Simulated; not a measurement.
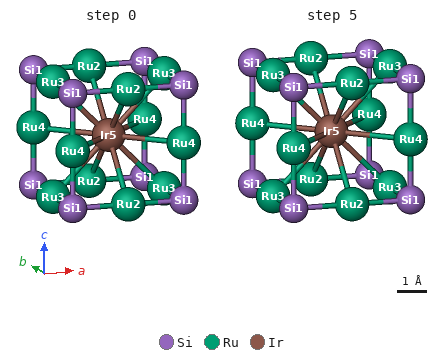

The structure of crystalline SiIrRu3 (a generated structure, set up in Pm-3m) (coarse preliminary run) before (left) and after (right) a relaxation, at one scale.

The picture is a ball-and-stick view of the cell of the calculation, seen slightly off an axis.

Method: DFT PBE, scalar-relativistic, plane waves, PAW. Settings: plane-wave cutoff 420 eV; k-point mesh 4 × 4 × 4; occupations gaussian; smearing width 0.1 eV; no spin polarisation; cell and atoms relaxed; force threshold 0.04 eV/Å; at most 70 steps.

> Summarise the run.

After 3 accepted moves (5 points after the start) the energy has fallen by 1.225 eV per cell of the calculation. All forces vanish by symmetry, so only the cell relaxes. Pressure: 40.45 GPa at the start and 0.02 GPa at the end. The SCF was repeated twice at an unchanged geometry on a basis and grid sized afresh for the cell, which shifted the energy by 5.6 meV per cell of the calculation at most. The atoms keep their places relative to the cell (all moves are under 0.005 Å). Cell: a = b = c 4.091 → 4.304 Å (+5.2 %). Volume +16.4 %. Among the contacts that change: Ru2–Ir5 2.893 → 3.043 Å, Ru2–Ru3 2.893 → 3.043 Å, Si1–Ru2 2.045 → 2.152 Å. The space group stays Pm-3m (No. 221).

Limits of the set-up: the k-point mesh may be coarse for a cell with partly filled bands.

Run time: the PBE cell relaxation behind this (5 atoms in its input) took 10 s of wall time on one thread of Intel Xeon Platinum 8488C (Sapphire Rapids), with a peak memory of 0.43 GiB. Command: `dft run input.yaml --threads 1 --pin off --max-ram 2560MiB --backend cpu --events-out ev --progress --plain --runs-dir out`. The host was shared with other jobs. The program was a development build.
